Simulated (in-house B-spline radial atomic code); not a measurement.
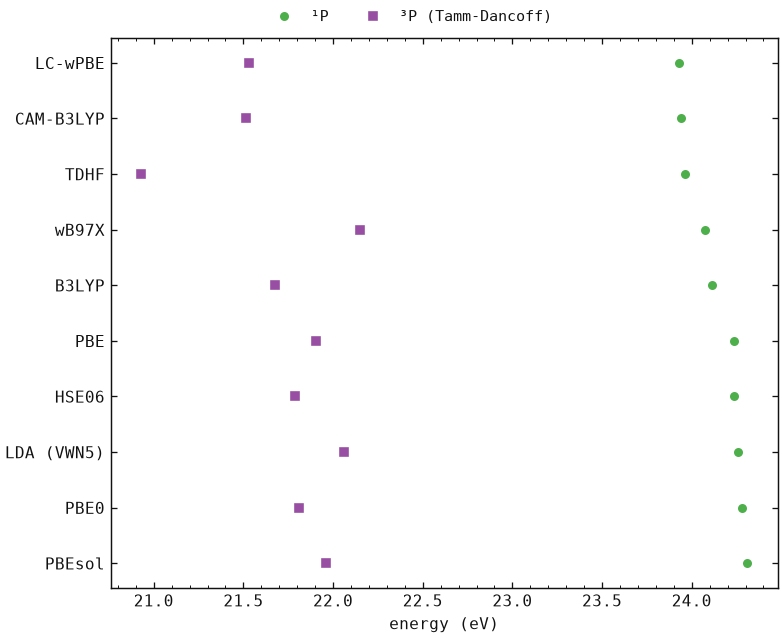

Ts⁵⁺ (Z = 117), configuration [Rn] 5f14 6d10 7s2. All runs are linear response, scalar-relativistic (spin-free X2C), without spin-orbit coupling, computed with an in-house B-spline radial code. The plot shows the lowest ¹P (full response) and ³P (Tamm-Dancoff) excitations, 7s→7p, by B3LYP, CAM-B3LYP, HSE06, LC-wPBE, LDA (VWN5), PBE, PBE0, PBEsol, TDHF and wB97X.

Question: How far do the methods spread?

Answer: The ¹P energy runs from 23.9 eV (LC-wPBE) to 24.3 eV (PBEsol), the ³P energy from 20.9 eV (TDHF) to 22.2 eV (wB97X). The gap between the two (full singlet less Tamm-Dancoff triplet) is smallest for wB97X (1.92 eV) and largest for TDHF (3.03 eV).

Cost: 9 timed runs behind this needed 4.5 to 8.9 s of wall time each (median 6.8 s), on one thread of Arm Neoverse N1. The hosts were shared with other jobs, which can slow a run.
